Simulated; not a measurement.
# Bands of PtSeS along high-symmetry lines

A single layer of PtSeS with a hexagonal cell, 2.6 Å from its lowest to its highest nuclei; a = 3.624 Å in the plane. The plot shows bands taken from a PBE calculation by the program (a plane-wave cutoff of 420 eV and 6 × 6 × 1 k-points). Dots are the computed points. Zero is the top of the valence band.

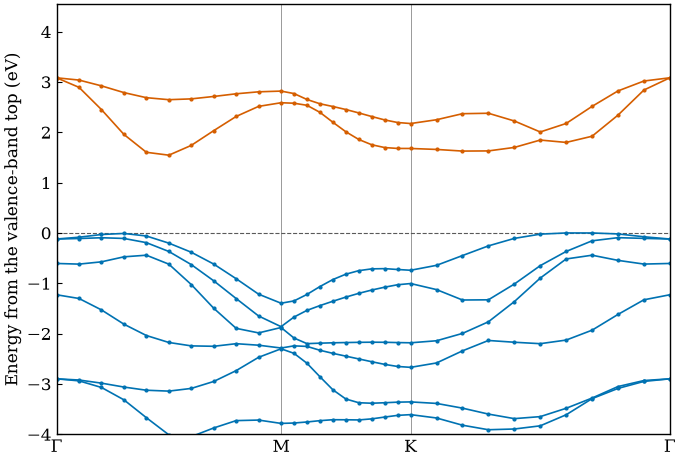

**Where on the path does the valence band peak?** Between Γ and K (about 40 % of the way from Γ). Another maximum, between Γ and M (about 30 % of the way from Γ), lies only 10 meV lower.

**Where is the bottom of the conduction band?** Between M and Γ (about 50 % of the way from M).

**Is the gap on this path direct, and how large is it?** Indirect, 1.54 eV; the smallest vertical gap is 1.66 eV.

Gaps from PBE tend to fall short of measured ones, often by a third or more. Spin–orbit coupling is left out.

The run (SCF and bands, PBE, PtSeS, 3 atoms, k-mesh 6×6×1, cutoff 420 eV) took 5.2 s on 4 threads of Arm Neoverse V2, shared host.
